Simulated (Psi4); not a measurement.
# Run report: C$_{6}$H$_{2}$I$_{2}$OS, property calculation (part 1 of 2)

- system: C$_{6}$H$_{2}$I$_{2}$OS, SMILES O=C1C(I)=CC(=S)C=C1I
- method: PBE0/def2-QZVP, RKS, core potentials def2 (Psi4 1.11)

The geometry comes from this level: GFN2-xTB.

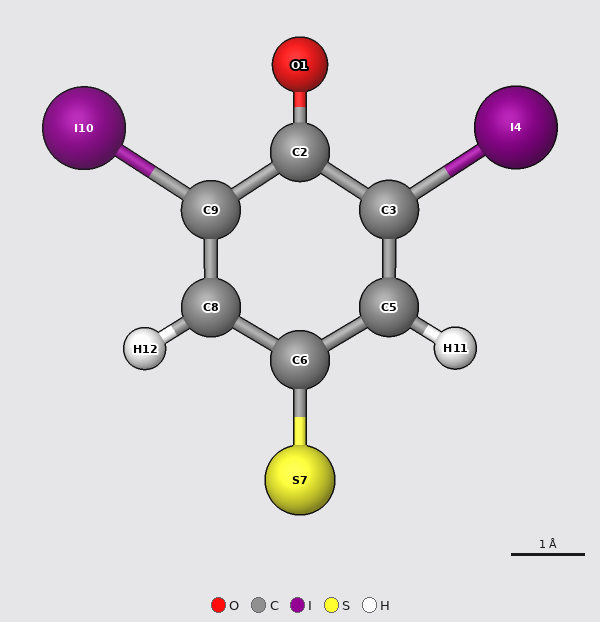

Fig. 1: The structure as given in the input (ball-and-stick view, seen on its broad side; atoms are numbered from 1 in the order of the input).

### The input (job.in)
```
memory 3.3 GB

molecule system {
  0 1
  O      0.000000     2.613900     0.000000
  C      0.000000     1.404010     0.000000
  C      1.233730     0.604450     0.000000
  I      2.990350     1.739850     0.000000
  C      1.231990    -0.742200     0.000000
  C      0.000000    -1.472180     0.000000
  S      0.000000    -3.130470     0.000000
  C     -1.231990    -0.742200     0.000000
  C     -1.233730     0.604450     0.000000
  I     -2.990350     1.739850     0.000000
  H      2.151010    -1.309720     0.000000
  H     -2.151010    -1.309720     0.000000
  units angstrom
  symmetry c1
}

set basis def2-QZVP
set puream true
set scf_type df
set dft_radial_points 99
set dft_spherical_points 590

e_tot, wfn = energy('pbe0', return_wfn=True)
oeprop(wfn, 'DIPOLE', 'QUADRUPOLE', 'MULLIKEN_CHARGES', 'LOWDIN_CHARGES', title='PBE0')
print_variables()
```

Launched with:
```bash
psi4 job.in job.out -n 1
```

### What the program printed
```
Psi4 1.11 release

   => Loading Basis Set <=

    Name: DEF2-QZVP
    Role: ORBITAL
    Keyword: BASIS

    !!!  WARNING: ECP capability is in beta. Please check occupations closely.  !!!

         ---------------------------------------------------------
                                   SCF
                              RKS Reference
                        1 Threads,   3147 MiB Core
         ---------------------------------------------------------

  ==> Geometry <==

    Molecular point group: c1
    Full point group: C2v

    Geometry (in Angstrom), charge = 0, multiplicity = 1:

       Center              X                  Y                   Z               Mass
    ------------   -----------------  -----------------  -----------------  -----------------
         O            0.000000000000     0.000000000000     1.611889758884    15.994914619570
         C            0.000000000000     0.000000000000     0.401999758884    12.000000000000
         C            1.233730000000     0.000000000000    -0.397560241116    12.000000000000
         I            2.990350000000     0.000000000000     0.737839758884   126.904471900000
         C            1.231990000000     0.000000000000    -1.744210241116    12.000000000000
         C            0.000000000000     0.000000000000    -2.474190241116    12.000000000000
         S            0.000000000000     0.000000000000    -4.132480241116    31.972071174400
         C           -1.231990000000     0.000000000000    -1.744210241116    12.000000000000
         C           -1.233730000000     0.000000000000    -0.397560241116    12.000000000000
         I           -2.990350000000     0.000000000000     0.737839758884   126.904471900000
         H            2.151010000000     0.000000000000    -2.311730241116     1.007825032230
         H           -2.151010000000     0.000000000000    -2.311730241116     1.007825032230

  Running in c1 symmetry.

  Rotational constants: A =      0.01897  B =      0.00717  C =      0.00520 [cm^-1]
  Rotational constants: A =    568.66508  B =    214.88189  C =    155.95214 [MHz]
  Nuclear repulsion =  848.849370268717394

  Charge       = 0
  Multiplicity = 1
  Electrons    = 112
  Nalpha       = 56
  Nbeta        = 56

  ==> Algorithm <==

  SCF Algorithm Type is DF.
  DIIS enabled.
  MOM disabled.
  Fractional occupation disabled.
  Guess Type is SAD.
  Energy threshold   = 1.00e-06
  Density threshold  = 1.00e-06
  Integral threshold = 1.00e-12

  ==> Primary Basis <==

  Basis Set: DEF2-QZVP
    Blend: DEF2-QZVP
    Number of shells: 205
    Number of basis functions: 693
    Number of Cartesian functions: 868
    Spherical Harmonics?: true
    Max angular momentum: 4

  Core potential: DEF2-QZVP
    Number of shells: 8
    Number of ECP primitives: 58
    Number of ECP core electrons: 56
    Max angular momentum: 3

  ==> DFT Potential <==

   => LibXC <=

    Version 7.1.2

   => Composite Functional: PBE0 <=

    PBE0 Hyb-GGA Exchange-Correlation Functional

    Deriv               =              1
    GGA                 =           TRUE
    Meta                =          FALSE

    Exchange Hybrid     =           TRUE
    MP2 Hybrid          =          FALSE

   => Exchange Functionals <=

    0.7500   Perdew, Burke & Ernzerhof

   => Exact (HF) Exchange <=

    0.2500               HF

   => Correlation Functionals <=

    1.0000   Perdew, Burke & Ernzerhof

   => LibXC Density Thresholds  <==

    XC_HYB_GGA_XC_PBEH:  1.00E-15

   => Molecular Quadrature <=

    Radial Scheme          =       TREUTLER
    Pruning Scheme         =           NONE
    Nuclear Scheme         =       TREUTLER

    Blocking Scheme        =         OCTREE
    BS radius alpha        =              1
    Pruning alpha          =              1
    Radial Points          =             99
    Spherical Points       =            590
    Total Points           =         643830
    Total Blocks           =           4615
    Max Points             =            256
    Max Functions          =            590
    Weights Tolerance      =       1.00E-15

   => Loading Basis Set <=

    Name: (DEF2-QZVP AUX)
    Role: JKFIT
    Keyword: DF_BASIS_SCF

  ==> Integral Setup <==

  ==> DiskDFJK: Density-Fitted J/K Matrices <==

    J tasked:                  Yes
    K tasked:                  Yes
    wK tasked:                  No
    Integrals threads:           1
    Memory [MiB]:             1836
    Algorithm:                Disk
    Integral Cache:           NONE
    Schwarz Cutoff:          1E-12
    Fitting Condition:       1E-10

   => Auxiliary Basis Set <=

  Basis Set: (DEF2-QZVP AUX)
    Blend: DEF2-UNIVERSAL-JKFIT
    Number of shells: 317
    Number of basis functions: 1127
    Number of Cartesian functions: 1440
    Spherical Harmonics?: true
    Max angular momentum: 5

  Cached 6.7% of DFT collocation blocks in 0.505 [GiB].

  Minimum eigenvalue in the overlap matrix is 7.3185939019E-06.
  Reciprocal condition number of the overlap matrix is 6.5353004553E-07.
    Using symmetric orthogonalization.

  ==> Pre-Iterations <==

  SCF Guess: Superposition of Atomic Densities via on-the-fly atomic UHF (no occupation information).

   -------------------------
    Irrep   Nso     Nmo
   -------------------------
     A        693     693
   -------------------------
    Total     693     693
   -------------------------

  ==> Iterations <==

                           Total Energy        Delta E     RMS |[F,P]|

   @DF-RKS iter SAD: -1293.97658954795043   -1.29398e+03   0.00000e+00
   @DF-RKS iter   1: -1294.38026005366191   -4.03671e-01   3.27949e-03 ADIIS/DIIS
   @DF-RKS iter   2: -1197.96973753808834    9.64105e+01   1.56407e-02 ADIIS/DIIS
   @DF-RKS iter   3: -1289.02112800271880   -9.10514e+01   4.80397e-03 ADIIS/DIIS
   @DF-RKS iter   4: -1297.65329746205703   -8.63217e+00   1.60964e-03 ADIIS/DIIS
   @DF-RKS iter   5: -1296.97818691420389    6.75111e-01   1.71898e-03 ADIIS/DIIS
   @DF-RKS iter   6: -1298.24729659939999   -1.26911e+00   4.96175e-04 ADIIS/DIIS
   @DF-RKS iter   7: -1298.29119540618876   -4.38988e-02   3.67457e-04 ADIIS/DIIS
   @DF-RKS iter   8: -1298.31403454659880   -2.28391e-02   1.15624e-04 ADIIS/DIIS
   @DF-RKS iter   9: -1298.31681530553874   -2.78076e-03   5.42944e-05 DIIS
   @DF-RKS iter  10: -1298.31769783739742   -8.82532e-04   2.48842e-05 DIIS
   @DF-RKS iter  11: -1298.31784165612225   -1.43819e-04   1.08961e-05 DIIS
   @DF-RKS iter  12: -1298.31787597283528   -3.43167e-05   2.94274e-06 DIIS
   @DF-RKS iter  13: -1298.31787775683097   -1.78400e-06   1.59797e-06 DIIS
   @DF-RKS iter  14: -1298.31787833793669   -5.81106e-07   4.02132e-07 DIIS
  Energy and wave function converged.

  ==> Post-Iterations <==

   Electrons on quadrature grid:
      Ntotal   =  112.0000004547 ; deviation = 4.547e-07

    Orbital Energies [Eh]
    ---------------------

    Doubly Occupied:

       1A    -89.043419     2A    -19.237164     3A    -10.356600
       4A    -10.331236     5A    -10.321286     6A    -10.321275
       7A    -10.286863     8A    -10.286855     9A     -8.022430
      10A     -6.920260    11A     -6.920256    12A     -5.958916
      13A     -5.957341    14A     -5.949783    15A     -4.935390
      16A     -4.935389    17A     -4.924176    18A     -4.924172
      19A     -4.922840    20A     -4.922838    21A     -1.962786
      22A     -1.962784    23A     -1.959144    24A     -1.959141
      25A     -1.958092    26A     -1.958092    27A     -1.948233
      28A     -1.948231    29A     -1.948196    30A     -1.948193
      31A     -1.116631    32A     -0.941339    33A     -0.848648
      34A     -0.840281    35A     -0.742030    36A     -0.740891
      37A     -0.715696    38A     -0.644635    39A     -0.623098
      40A     -0.557631    41A     -0.538861    42A     -0.483639
      43A     -0.475545    44A     -0.468896    45A     -0.453151
      46A     -0.415963    47A     -0.401788    48A     -0.390162
      49A     -0.364330    50A     -0.327806    51A     -0.317752
      52A     -0.295559    53A     -0.285781    54A     -0.281455
      55A     -0.278679    56A     -0.269735

    Virtual:

      57A     -0.166083    58A     -0.060977    59A     -0.053437
      60A     -0.034334    61A     -0.031029    62A      0.031112
      63A      0.052959    64A      0.053863    65A      0.064176
      66A      0.072849    67A      0.078987    68A      0.094517
      69A      0.106307    70A      0.109392    71A      0.113034
      72A      0.118025    73A      0.124857    74A      0.129390
      75A      0.132141    76A      0.134296    77A      0.142207
      78A      0.146259    79A      0.149007    80A      0.150756
      81A      0.170722    82A      0.178677    83A      0.179147
      84A      0.189091    85A      0.190128    86A      0.196194
      87A      0.202370    88A      0.209121    89A      0.212933
      90A      0.221336    91A      0.223397    92A      0.234941
      93A      0.253505    94A      0.270723    95A      0.281550
      96A      0.282692    97A      0.286149    98A      0.296872
      99A      0.297039   100A      0.307135   101A      0.310120
     102A      0.332538   103A      0.336618   104A      0.344305
     105A      0.353966   106A      0.375459   107A      0.379361
     108A      0.380453   109A      0.383303   110A      0.392283
     111A      0.405272   112A      0.418577   113A      0.435080
     114A      0.442338   115A      0.449755   116A      0.454351
     117A      0.459502   118A      0.462234   119A      0.462426
     120A      0.470014   121A      0.473740   122A      0.479782
     123A      0.493201   124A      0.516042   125A      0.520326
     126A      0.528999   127A      0.537477   128A      0.547833
     129A      0.556998   130A      0.557922   131A      0.562183
     132A      0.569709   133A      0.573451   134A      0.594089
     135A      0.599022   136A      0.612933   137A      0.614670
     138A      0.621500   139A      0.626066   140A      0.635427
     141A      0.650256   142A      0.655319   143A      0.669135
     144A      0.686613   145A      0.694407   146A      0.734095
     147A      0.735142   148A      0.739570   149A      0.742558
     150A      0.746843   151A      0.757348   152A      0.758311
     153A      0.768090   154A      0.768437   155A      0.771492
     156A      0.779217   157A      0.781415   158A      0.782182
     159A      0.790368   160A      0.802494   161A      0.806653
     162A      0.807721   163A      0.813884   164A      0.815097
     165A      0.843639   166A      0.844642   167A      0.848505
     168A      0.856149   169A      0.870149   170A      0.871924
     171A      0.879564   172A      0.889251   173A      0.892987
     174A      0.893935   175A      0.907884   176A      0.913082
     177A      0.917596   178A      0.921638   179A      0.950922
     180A      0.953750   181A      0.963634   182A      0.965036
     183A      0.966221   184A      0.984581   185A      0.985556
     186A      0.996633   187A      1.029301   188A      1.029629
     189A      1.033428   190A      1.042862   191A      1.046885
     192A      1.055720   193A      1.057394   194A      1.059627
     195A      1.063757   196A      1.074647   197A      1.084881
     198A      1.088258   199A      1.120093   200A      1.125882
     201A      1.140548   202A      1.145543   203A      1.153570
     204A      1.163983   205A      1.173263   206A      1.200039
     207A      1.202638   208A      1.216266   209A      1.232302
     210A      1.235035   211A      1.260550   212A      1.269063
     213A      1.269987   214A      1.272176   215A      1.287303
     216A      1.289793   217A      1.307690   218A      1.309256
     219A      1.309767   220A      1.318538   221A      1.333318
     222A      1.335825   223A      1.344270   224A      1.360363
     225A      1.384833   226A      1.392746   227A      1.394166
     228A      1.418327   229A      1.419666   230A      1.420533
     231A      1.431449   232A      1.459570   233A      1.485080
     234A      1.493858   235A      1.496144   236A      1.507080
     237A      1.518882   238A      1.522215   239A      1.524463
     240A      1.553655   241A      1.574269   242A      1.605138
     243A      1.613824   244A      1.631587   245A      1.635440
     246A      1.649747   247A      1.685271   248A      1.693024
     249A      1.700917   250A      1.727014   251A      1.743195
     252A      1.745395   253A      1.754905   254A      1.763618
     255A      1.791187   256A      1.791408   257A      1.796968
     258A      1.812456   259A      1.815956   260A      1.822444
     261A      1.828396   262A      1.828661   263A      1.845602
     264A      1.846779   265A      1.851401   266A      1.880084
     267A      1.891620   268A      1.893712   269A      1.901681
     270A      1.917011   271A      1.919485   272A      1.935694
     273A      1.944436   274A      1.944745   275A      1.952418
     276A      1.990178   277A      2.006679   278A      2.012197
     279A      2.019896   280A      2.022934   281A      2.032822
     282A      2.040659   283A      2.043835   284A      2.064561
     285A      2.068970   286A      2.072971   287A      2.095054
     288A      2.100327   289A      2.111119   290A      2.132320
     291A      2.137665   292A      2.143880   293A      2.152790
     294A      2.199078   295A      2.199917   296A      2.216393
     297A      2.223260   298A      2.241169   299A      2.254123
     300A      2.257029   301A      2.278931   302A      2.288138
     303A      2.294215   304A      2.335062   305A      2.335817
     306A      2.368857   307A      2.374164   308A      2.380657
     309A      2.399295   310A      2.405592   311A      2.422116
     312A      2.441773   313A      2.446141   314A      2.459375
     315A      2.461935   316A      2.481175   317A      2.494281
     318A      2.502999   319A      2.527087   320A      2.534860
     321A      2.545160   322A      2.556509   323A      2.557552
     324A      2.561604   325A      2.580957   326A      2.581884
     327A      2.593939   328A      2.607657   329A      2.613384
     330A      2.632083   331A      2.654938   332A      2.662665
     333A      2.665686   334A      2.670716   335A      2.684605
     336A      2.692249   337A      2.695385   338A      2.716275
     339A      2.720302   340A      2.726294   341A      2.733493
     342A      2.735232   343A      2.755298   344A      2.780531
     345A      2.785614   346A      2.787358   347A      2.830540
     348A      2.850105   349A      2.858363   350A      2.863035
     351A      2.870264   352A      2.885559   353A      2.892648
     354A      2.896359   355A      2.922091   356A      2.939555
     357A      2.966584   358A      2.984046   359A      2.991213
     360A      2.991287   361A      3.004948   362A      3.022474
     363A      3.035585   364A      3.057467   365A      3.063683
     366A      3.078187   367A      3.083041   368A      3.083909
     369A      3.097689   370A      3.099114   371A      3.144622
```

Time and hardware: the Psi4 run behind this (12 atoms in its input) needed 6.7 min of wall time on one thread of Intel Xeon 6975P-C (Granite Rapids). The host was shared with other jobs.
